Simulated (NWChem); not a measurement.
# A workflow on the pair CH3CuO···SiH2S

We compute the energy (singlet CH5CuOSSi, B97-D/def2-SVPD), then the energy (singlet CH3CuO, B97-D/def2-SVPD), then the energy (singlet SiH2S, B97-D/def2-SVPD), then the energy (singlet CH3CuO, B97-D/def2-SVPD), then a single-point energy (singlet SiH2S, B97-D/def2-SVPD) of CH5CuOSSi and its partners. 

Program for the calculation: NWChem 7.3.0.

### Step 1. The molecule

CH5CuOSSi: 10 atoms, total charge 0, spin state singlet. The two molecules were placed rigidly side by side, at 1.1 times their contact distance; the pair isn't optimised.

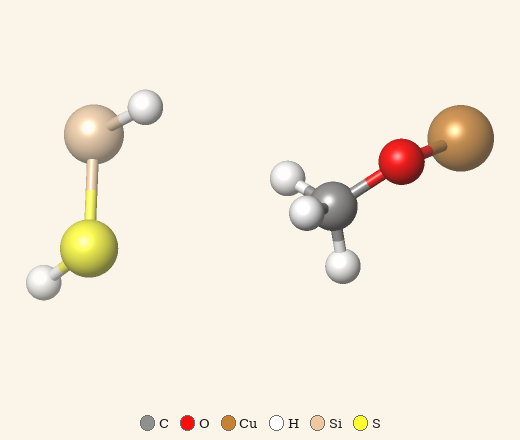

Viewed from a chosen angle; carbon grey, oxygen red, copper orange, hydrogen white, silicon light orange, sulfur yellow.

### Step 2. The energy at B97-D/def2-SVPD (run 1)

File calc.nw:

```
start calc
memory total 2200 mb
charge 0
geometry units angstrom noautosym nocenter noautoz
  C        0.442370      -0.179820       0.019720
  O       -0.432230       0.813680      -0.408980
  Cu      -2.176830       0.743280      -0.010580
  H        0.205670      -1.180120      -0.375880
  H        1.451570       0.072180      -0.339780
  H        0.509470      -0.269220       1.115520
  Si       1.842980      -1.132150       4.404030
  S        2.759100      -2.393000       2.973790
  H        1.917690       0.019520       3.407190
  H        2.775170      -3.515930       3.715400
end
basis "ao basis" spherical bse
  * library def2-SVPD
end
dft
  xc becke97-d
  grid fine
  convergence energy 1e-08
  iterations 100
  mulliken
  print low
end
task dft energy
```

Launch:

```bash
$ nwchem calc.nw > calc.out
```

Log:

```text
[...]
 d= 0,ls=0.0,diis     1  -2444.4599898956 -2.80D+03  8.90D-02  2.07D+00     7.0
[...]
 d= 0,ls=0.5,diis    74  -2444.6734889532 -8.23D-09  6.97D-07  1.81D-08   439.1
         Total DFT energy =    -2444.673488959806
      One electron energy =    -4111.655911199096
           Coulomb energy =     1439.051980949099
    Exchange-Corr. energy =     -130.366206121412
 Nuclear repulsion energy =      358.302778016013
    Dispersion correction =       -0.006130604409
[...]
      Total Density - Mulliken Population Analysis
     ---------------------------------------------
    Atom       Charge   Shell Charges
 -----------   ------   -------------------------------------------------------
    1 C    6     5.24   1.98  0.95 -0.41  0.12  2.07  0.43  0.06  0.04
    2 O    8     8.81   1.99  1.10  0.75  0.05  2.83  1.80  0.17  0.01  0.11
    3 Cu  29    28.50   2.00  2.00  2.00  0.61  0.06  6.00  6.01  0.11  0.02  7.90  1.80  0.00
    4 H    1     1.07   0.78  0.22  0.02  0.04
    5 H    1     1.13   0.78  0.27  0.02  0.06
    6 H    1     1.24   0.78  0.37  0.02  0.06
    7 Si  14    13.85   2.00  1.98  1.35  0.34  0.14  5.93  1.01  0.94  0.11  0.05
    8 S   16    16.46   2.00  1.98  1.31  0.54  0.02  5.93  1.83  2.58  0.14  0.05  0.08
    9 H    1     0.97   0.75  0.18  0.01  0.03
   10 H    1     0.73   0.72 -0.03  0.03  0.00
[...]
```

Wall time 7.4 min (1 thread of Intel Xeon Platinum 8559C (Emerald Rapids), shared host); peak memory 0.13 GiB.

### Step 3. CH3CuO: the energy at B97-D/def2-SVPD (run 2)

File test.nw:

```
start test
title "CH3CuO energy"
memory 2200 mb
charge 0

geometry noautosym nocenter noautoz
  C     0.442370   -0.179820    0.019720
  O    -0.432230    0.813680   -0.408980
  Cu   -2.176830    0.743280   -0.010580
  H     0.205670   -1.180120   -0.375880
  H     1.451570    0.072180   -0.339780
  H     0.509470   -0.269220    1.115520
end

basis spherical bse
  * library def2-SVPD
end

dft
  xc becke97-d
  grid fine
  convergence energy 1e-08
  iterations 100
  mulliken
  print low
end

task dft energy
```

Launch:

```bash
$ nwchem test.nw > test.out
```

Log:

```text
[...]
 d= 0,ls=0.0,diis     1  -1755.8235510020 -1.91D+03  8.23D-01  1.88D+00     2.3
[...]
 d= 0,ls=0.5,diis    58  -1756.0093404202 -8.42D-09  8.84D-07  1.48D-07   101.9
         Total DFT energy =    -1756.009340426778
      One electron energy =    -2743.068221614313
           Coulomb energy =      920.389979448502
    Exchange-Corr. energy =      -83.066528498948
 Nuclear repulsion energy =      149.738889773828
    Dispersion correction =       -0.003459535848
[...]
      Total Density - Mulliken Population Analysis
     ---------------------------------------------
    Atom       Charge   Shell Charges
 -----------   ------   -------------------------------------------------------
    1 C    6     5.31   1.98  0.94 -0.32  0.08  2.07  0.46  0.06  0.03
    2 O    8     8.83   1.99  1.10  0.75  0.05  2.83  1.81  0.19  0.01  0.11
    3 Cu  29    28.50   2.00  2.00  2.00  0.61  0.06  6.00  6.01  0.11  0.02  7.90  1.80  0.00
    4 H    1     1.11   0.78  0.25  0.02  0.06
    5 H    1     1.15   0.78  0.27  0.02  0.07
    6 H    1     1.11   0.78  0.25  0.02  0.06
[...]
```

It took 1.7 min on 1 thread of Intel Xeon Platinum 8559C (Emerald Rapids), shared host; peak memory 0.12 GiB.

### Step 4. SiH2S: the energy at B97-D/def2-SVPD (run 3)

File calc.nw:

```
start calc
memory total 2200 mb

geometry units bohr noautosym nocenter noautoz
  Si     3.48272745    -2.13945343     8.32241054
  S      5.21394335    -4.52211462     5.61964865
  H      3.62390889     0.03688745     6.43865595
  H      5.24431125    -6.64414477     7.02108844
end

basis spherical bse
  * library def2-SVPD
end

dft
  xc becke97-d
  grid fine
  convergence energy 1e-08
  iterations 100
  mulliken
  print low
end

task dft
```

Launch:

```bash
$ nwchem calc.nw > calc.out
```

Log:

```text
[...]
 d= 0,ls=0.0,diis     1   -688.6360095425 -7.62D+02  1.28D-02  1.83D-01     0.7
[...]
 d= 0,ls=0.0,diis    10   -688.6624646813 -5.07D-09  9.91D-07  3.04D-09     5.7
         Total DFT energy =     -688.662464681255
      One electron energy =    -1098.130001157649
           Coulomb energy =      383.376721815458
    Exchange-Corr. energy =      -47.301029755998
 Nuclear repulsion energy =       73.392959155754
    Dispersion correction =       -0.001114738820
[...]
      Total Density - Mulliken Population Analysis
     ---------------------------------------------
    Atom       Charge   Shell Charges
 -----------   ------   -------------------------------------------------------
    1 Si  14    13.85   2.00  1.98  1.35  0.37  0.13  5.93  1.00  0.93  0.11  0.05
    2 S   16    16.45   2.00  1.98  1.30  0.54  0.02  5.93  1.83  2.56  0.14  0.05  0.07
    3 H    1     0.96   0.75  0.18  0.01  0.02
    4 H    1     0.74   0.72 -0.02  0.03  0.01
[...]
```

Run time: 6.3 s. Hardware: 1 thread of Intel Xeon Platinum 8559C (Emerald Rapids), shared host; peak memory 0.11 GiB.

### Step 5. CH3CuO among ghost functions: the energy at B97-D/def2-SVPD (with ghost functions) (run 4)

File nw.nw:

```
start nw
title "CH3CuO B97-D"
memory stack 880 mb heap 220 mb global 1100 mb

geometry units au noautosym nocenter noautoz
C      0.83595815    -0.33981055     0.03726540
O     -0.81679632     1.53763235    -0.77286019
Cu    -4.11361252     1.40459563    -0.01999330
H      0.38865997    -2.23010359    -0.71031026
H      2.74306975     0.13640043    -0.64209114
H      0.96275877    -0.50875207     2.10802729
bqSi     3.482727    -2.139453     8.322411
bqS      5.213943    -4.522115     5.619649
bqH      3.623909     0.036887     6.438656
bqH      5.244311    -6.644145     7.021088
end

basis spherical bse
C library def2-SVPD
O library def2-SVPD
Cu library def2-SVPD
H library def2-SVPD
bqSi library Si def2-SVPD
bqS library S def2-SVPD
bqH library H def2-SVPD
end

dft
xc becke97-d
grid fine
convergence energy 1e-08
iterations 100
mulliken
noprint "final vectors analysis"
end

task dft
```

Launch:

```bash
$ nwchem nw.nw > nw.out
```

Log:

```text
[...]
          Wavefunction type:  closed shell.
          No. of atoms     :    10
          No. of electrons :    46
[...]
          Charge           :     0
          Spin multiplicity:     1
[...]
          AO basis - number of functions:   168
[...]
              XC Information
              --------------
                   Becke 97-D Method XC Functional
                  Becke 1997-D Exchange Functional  1.000
                Becke 1997-D Correlation Potential  1.000
[...]
 d= 0,ls=0.0,diis     1  -1755.8238623011 -1.91D+03  1.34D-01  1.88D+00     6.3
[...]
 d= 0,ls=0.5,diis    58  -1756.0098007129 -8.25D-09  5.32D-07  1.43D-07   331.8
         Total DFT energy =    -1756.009800719297
      One electron energy =    -2743.059165002782
           Coulomb energy =      920.379596404135
    Exchange-Corr. energy =      -83.065651525705
 Nuclear repulsion energy =      149.738878941587
    Dispersion correction =       -0.003459536532
[...]
      Total Density - Mulliken Population Analysis
     ---------------------------------------------
    Atom       Charge   Shell Charges
 -----------   ------   -------------------------------------------------------
    1 C    6     5.24   1.98  0.95 -0.41  0.13  2.07  0.42  0.06  0.04
    2 O    8     8.81   1.99  1.10  0.75  0.05  2.83  1.80  0.17  0.01  0.11
    3 Cu  29    28.50   2.00  2.00  2.00  0.61  0.06  6.00  6.01  0.11  0.02  7.90  1.80  0.00
    4 H    1     1.08   0.78  0.23  0.02  0.04
    5 H    1     1.13   0.78  0.27  0.02  0.06
    6 H    1     1.24   0.78  0.37  0.02  0.07
    7 X    0     0.00  -0.00 -0.00 -0.00  0.00  0.00  0.00 -0.00  0.00 -0.00  0.00
    8 X    0    -0.00  -0.00 -0.00  0.00 -0.00 -0.00 -0.00 -0.00  0.00  0.00 -0.00 -0.00
    9 X    0     0.00  -0.00 -0.00 -0.00  0.00
   10 X    0    -0.00   0.00  0.00 -0.00 -0.00
[...]
```

It took 5.6 min on 1 thread of Intel Xeon Platinum 8559C (Emerald Rapids), shared host; peak memory 0.13 GiB.

### Step 6. SiH2S among ghost functions: a single-point energy at B97-D/def2-SVPD (with ghost functions) (run 5)

File nw.nw:

```
start nw
title "H2SSi"
memory total 2200 mb

geometry noautosym nocenter noautoz
  Si       1.842980      -1.132150       4.404030
  S        2.759100      -2.393000       2.973790
  H        1.917690       0.019520       3.407190
  H        2.775170      -3.515930       3.715400
  bqC      0.442370    -0.179820     0.019720
  bqO     -0.432230     0.813680    -0.408980
  bqCu    -2.176830     0.743280    -0.010580
  bqH      0.205670    -1.180120    -0.375880
  bqH      1.451570     0.072180    -0.339780
  bqH      0.509470    -0.269220     1.115520
end

basis spherical bse
  Si library def2-SVPD
  S library def2-SVPD
  H library def2-SVPD
  bqC library C def2-SVPD
  bqO library O def2-SVPD
  bqCu library Cu def2-SVPD
  bqH library H def2-SVPD
end

dft
  xc becke97-d
  mult 1
  grid fine
  convergence energy 1e-08
  maxiter 100
  mulliken
  print low
end

task dft energy
```

Launch:

```bash
$ nwchem nw.nw > nw.out
```

Log:

```text
[...]
 d= 0,ls=0.0,diis     1   -688.6363436935 -7.62D+02  5.33D-03  1.84D-01     5.6
[...]
 d= 0,ls=0.0,diis    10   -688.6627892759 -5.23D-09  4.13D-07  3.12D-09    52.9
         Total DFT energy =     -688.662789275922
      One electron energy =    -1098.126342718800
           Coulomb energy =      383.371916415026
    Exchange-Corr. energy =      -47.300212690104
 Nuclear repulsion energy =       73.392964456285
    Dispersion correction =       -0.001114738330
[...]
      Total Density - Mulliken Population Analysis
     ---------------------------------------------
    Atom       Charge   Shell Charges
 -----------   ------   -------------------------------------------------------
    1 Si  14    13.84   2.00  1.98  1.35  0.34  0.13  5.93  1.00  0.94  0.11  0.05
    2 S   16    16.47   2.00  1.98  1.31  0.54  0.02  5.93  1.83  2.58  0.14  0.05  0.08
    3 H    1     0.96   0.75  0.18  0.01  0.02
    4 H    1     0.73   0.72 -0.03  0.03  0.01
    5 X    0     0.00  -0.00  0.00 -0.00  0.00  0.00 -0.00 -0.00  0.00
    6 X    0    -0.00  -0.00 -0.00  0.00 -0.00 -0.00  0.00 -0.00 -0.00  0.00
    7 X    0     0.00   0.00  0.00  0.00  0.00  0.00 -0.00 -0.00  0.00  0.00 -0.00 -0.00 -0.00
    8 X    0     0.00   0.00  0.00 -0.00 -0.00
    9 X    0     0.00   0.00  0.00 -0.00  0.00
   10 X    0    -0.00   0.00  0.01 -0.00 -0.01
[...]
```

Run time: 53 s. Hardware: 1 thread of Intel Xeon Platinum 8559C (Emerald Rapids), shared host; peak memory 0.13 GiB.

### Step 7. Outcome

| quantity | value |
| --- | --- |
| run 1, B97-D/def2-SVPD: total energy | -2444.67349 Eh |
| run 1, B97-D/def2-SVPD: dispersion energy | -16.10 kJ/mol |
| CH3CuO: total energy | -1756.00934 Eh |
| CH3CuO: dispersion energy | -9.08 kJ/mol |
| SiH2S: total energy | -688.66246 Eh |
| SiH2S: dispersion energy | -2.93 kJ/mol |
| CH3CuO among ghost functions: total energy | -1756.00980 Eh |
| CH3CuO among ghost functions: dipole moment | 3.48 D |
| CH3CuO among ghost functions: dispersion energy | -9.08 kJ/mol |
| SiH2S among ghost functions: total energy | -688.66279 Eh |
| SiH2S among ghost functions: dispersion energy | -2.93 kJ/mol |
| interaction energy of the rigid parts CH3CuO and SiH2S (parts in their own basis; closest atoms 2.71 Å apart) | -0.046 eV |
| interaction energy of the rigid parts CH3CuO and SiH2S (parts in the whole basis, counterpoise; closest atoms 2.71 Å apart) | -0.024 eV |

In words: The interaction energy of the rigid parts CH3CuO and SiH2S (parts in their own basis; closest atoms 2.71 Å apart) is −0.05 eV (−1.1 kcal/mol): the parts attract. Without counterpoise this holds the superposition error of the basis. The interaction energy of the rigid parts CH3CuO and SiH2S (parts in the whole basis, counterpoise; closest atoms 2.71 Å apart) is −0.02 eV (−0.6 kcal/mol): the parts attract. The basis-set superposition error is 2.1 kJ/mol.
